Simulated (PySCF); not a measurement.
# C5H11FOSi: what the fields show

Input file:

```
{"job": {"kind": "nmr", "xc": "PBE0", "basis": "pcSseg-1"}, "charge": 0, "multiplicity": 1}
C      2.521326    -0.120461    -0.509988
O      1.533773    -0.579597     0.382869
C      0.276577    -0.681804    -0.204583
C     -0.650214     0.508586    -0.238508
Si    -0.125702     2.167619     0.475707
C     -0.907483    -0.644128     0.701062
C     -2.070179    -1.580769     0.479168
F     -2.289222    -1.798438    -0.859806
H      3.460569    -0.126384     0.039279
H      2.602300    -0.782510    -1.380568
H      2.302777     0.896249    -0.855764
H      0.247395    -1.362482    -1.055696
H     -1.303569     0.538751    -1.103268
H      0.378453     2.998465    -0.623360
H     -1.309219     2.792177     1.074407
H      0.901204     1.991056     1.498343
H     -0.699478    -0.484506     1.751057
H     -1.880269    -2.562648     0.927826
H     -2.998840    -1.159927     0.882629
```

Launched as:

```sh
OMP_NUM_THREADS=1 python probes_run.py task.json out
```

Geometry: GFN2-xTB.

Computed with PySCF, PBE0/pcSseg-1, SCF density, gas phase, non-relativistic.

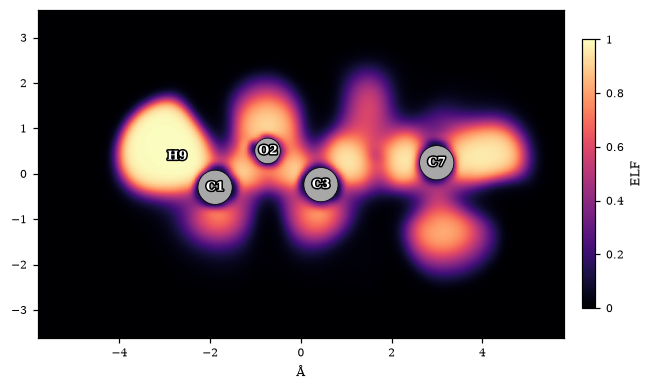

Figure 1. Electron localisation function on the plane of atoms C1, O2 and C3. Grey discs cover the atomic cores.

> What do the fields say about this system?

The plane passes through C, O and H nuclei.
C–O (1.39 Å): the ELF peaks at about 0.90 between the atoms, as expected for a polar covalent bond.
C–H (1.09 Å): the ELF climbs to about 1 towards the hydrogen, as it does in any bond to H: a covalent bond by its length.
The ELF also peaks beside F8 and O2, away from the bonds: lone-pair regions.

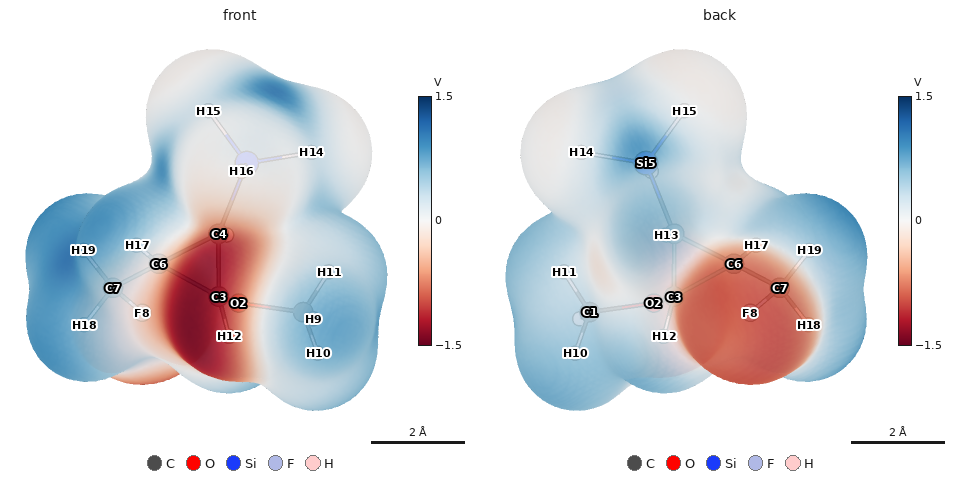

Figure 2. The molecular electrostatic potential painted on the density surface at 0.002 e/bohr³, seen from the front and from behind; the colour scale runs from red (negative) to blue (positive).

> Which sites attract a positive test charge, and which a negative one?

A positive charge is drawn to the negative regions and a negative charge to the positive ones. The most negative region (about −1.4 V) lies over O2, the most positive (about +1.0 V) over Si5 and C7. O2 is a likely acceptor of a hydrogen bond.

Cost: the PBE0/pcSseg-1 NMR shielding run behind this (19 atoms in its input) took 78 s on one thread of Arm Neoverse N1, with a peak memory of 0.83 GiB. The host was shared with other jobs, which can slow a run.
